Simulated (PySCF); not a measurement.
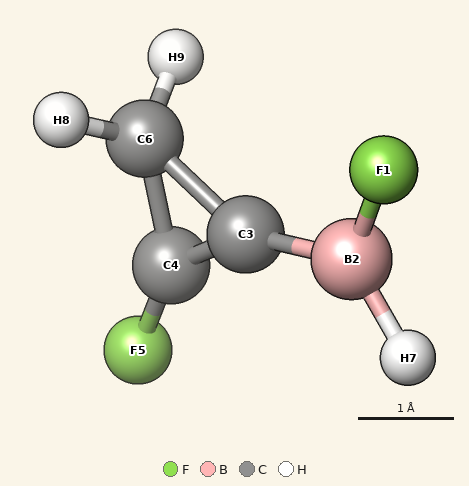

Figure 1. The structure (ball-and-stick view, seen at a tilt; atoms are numbered from 1 in the order of the input). Bond lengths as drawn: B–C 1.53 Å, B–F 1.32 Å, B–H 1.21 Å, C–C 1.30 to 1.57 Å, C–F 1.30 Å and C–H 1.10 Å.

C3H3BF2: excited-state calculation

The run: excited-state calculation of C3H3BF2. Method and program: TDDFT HF/def2-SVPD, vertical, gas phase, core orbitals frozen in the response (PySCF 2.14.0).

The geometry comes from this level: PBE0-D3(BJ)/def2-SVP.

Input
```
{"job": {"kind": "uv", "xc": "HF", "basis": "def2-SVPD", "ip": true}, "charge": 0, "multiplicity": 1}
F      2.415055     0.807970    -0.240112
B      1.696791    -0.283619    -0.030626
C      0.174988    -0.181100     0.014618
C     -1.024921    -0.670248     0.141496
F     -1.761235    -1.722183     0.330357
C     -1.073416     0.763758    -0.078096
H      2.282908    -1.329830     0.119133
H     -1.286671     1.445722     0.759195
H     -1.367012     1.164114    -1.060602
```

The first line tells a small driver script what to run in PySCF; the rest is the geometry in Å.

Launch command:
```bash
OMP_NUM_THREADS=1 python <driver script> task.json out
```

Output
```
final grid: 84160 points
cycle   1  E = -338.4972429540  dE =  1.350e+00  |g| = 6.637e-01  |ddm| = 4.773e+00
cycle   2  E = -338.5887563272  dE = -9.151e-02  |g| = 3.587e-01  |ddm| = 1.317e+00
cycle   3  E = -338.6128878198  dE = -2.413e-02  |g| = 7.149e-02  |ddm| = 6.120e-01
cycle   4  E = -338.6146820282  dE = -1.794e-03  |g| = 1.483e-02  |ddm| = 1.833e-01
cycle   5  E = -338.6147863237  dE = -1.043e-04  |g| = 4.266e-03  |ddm| = 6.150e-02
cycle   6  E = -338.6147996881  dE = -1.336e-05  |g| = 2.279e-03  |ddm| = 1.871e-02
cycle   7  E = -338.6148029340  dE = -3.246e-06  |g| = 7.481e-04  |ddm| = 8.709e-03
cycle   8  E = -338.6148035398  dE = -6.058e-07  |g| = 4.262e-04  |ddm| = 3.201e-03
cycle   9  E = -338.6148036974  dE = -1.577e-07  |g| = 1.310e-04  |ddm| = 2.017e-03
cycle  10  E = -338.6148037197  dE = -2.225e-08  |g| = 4.456e-05  |ddm| = 8.290e-04
cycle  11  E = -338.6148037214  dE = -1.696e-09  |g| = 1.697e-05  |ddm| = 2.396e-04
cycle  12  E = -338.6148037215  dE = -1.124e-10  |g| = 3.696e-06  |ddm| = 6.065e-05
converged SCF energy = -338.6148037215

Static polarisability (au): isotropic 46.400, principal 34.003 45.167 60.029

Singlet excitations
state   eV       nm        f      main configurations
  1   5.9208    209.4   0.22293   H->L 0.90
  2   6.4320    192.8   0.00702   H-1->L 0.89
  3   7.3839    167.9   0.00001   H-2->L 0.77
  4   7.5616    164.0   0.01959   H->L+1 0.68, H->L+2 0.15
  5   8.5460    145.1   0.01635   H->L+3 0.41, H->L+4 0.16, H-3->L 0.14
  6   8.6987    142.5   0.02389   H-3->L 0.60, H->L+3 0.12
  7   9.1983    134.8   0.00005   H->L+2 0.41, H->L+4 0.26, H->L+3 0.12
  8   9.3810    132.2   0.16418   H-1->L+1 0.61, H->L+6 0.08
  9   9.5238    130.2   0.03158   H->L+2 0.32, H->L+3 0.27, H->L+1 0.12
 10   9.6361    128.7   0.09114   H->L+6 0.61, H-1->L+1 0.12

Triplet excitations (Tamm-Dancoff, eV): 3.3038 5.8816 6.9047 7.2098
Vertical ionisation energy (delta-SCF) = 9.1800 eV
```

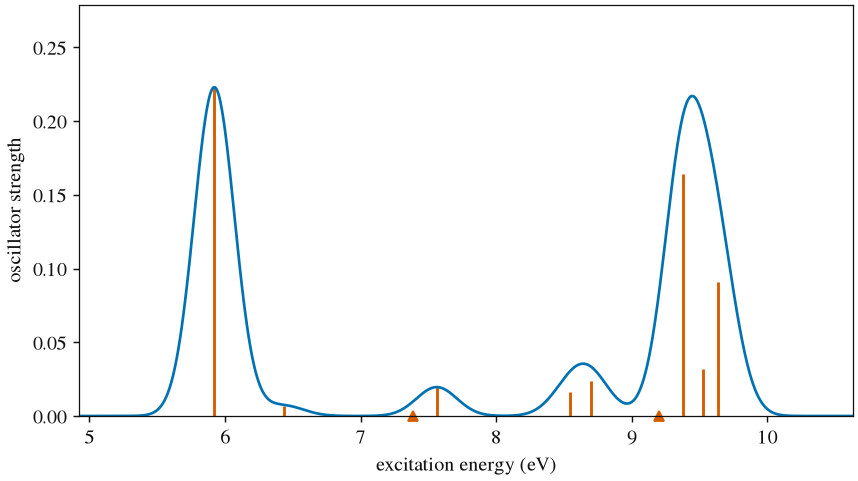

Figure 2. Computed excitations as sticks (degenerate states added up, dark ones marked on the axis), with a Gaussian envelope of 0.35 eV full width at half maximum, scaled to the tallest. Of the 10 states the lowest lies at 5.92 eV (f = 0.223); the strongest line is at 5.92 eV, or 209 nm (f = 0.223).

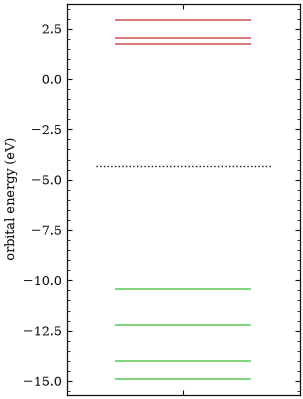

Figure 3. Orbital energies near the frontier; the dotted line parts filled from empty levels, and levels within 0.02 eV of each other stand side by side. Highest filled −10.45 eV, lowest empty 1.76 eV, 12.21 eV apart.

Summary

```csv
quantity,value
outcome,converged
total energy,−338.614804 hartree
HOMO,−10.45 eV
LUMO,1.76 eV
dipole moment,0.91 D
mean polarisability,46.40 a.u.
vertical ionisation energy,9.18 eV
lowest singlet excitation,5.92 eV
hardware,"1 CPU thread, shared host"
wall time,5.3 s
peak memory,0.59 GiB
```

Hardware: one thread of Intel Xeon 6975P-C. The machine was shared with other jobs.
